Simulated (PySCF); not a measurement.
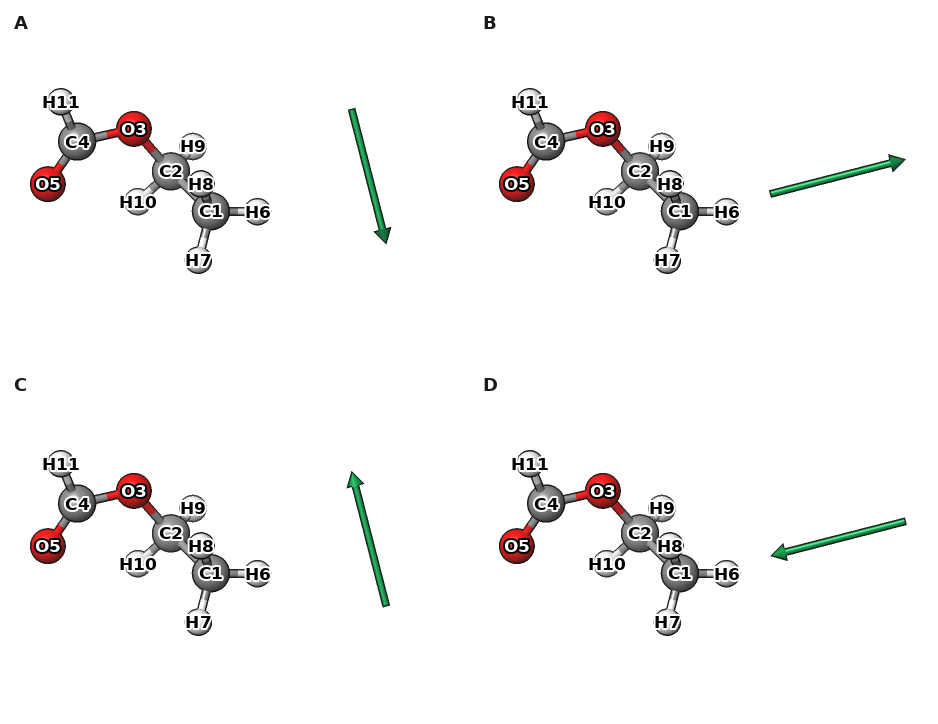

The same molecule four times, each with an arrow. Geometry: a frame of a GFN2-xTB molecular-dynamics simulation, not a minimum. Level of theory: PBE0/pcSseg-1, gas phase (PySCF 2.14.0).

**Which arrow points along the dipole moment, from the negative to the positive end?**

B. The dipole moment is 2.25 D; it points from the side of O5 to the side of H6 (the outermost atoms at the two ends).

Run time: the PBE0/pcSseg-1 NMR shielding run behind this (11 atoms in its input) took 21 s on one thread (processor not recorded).
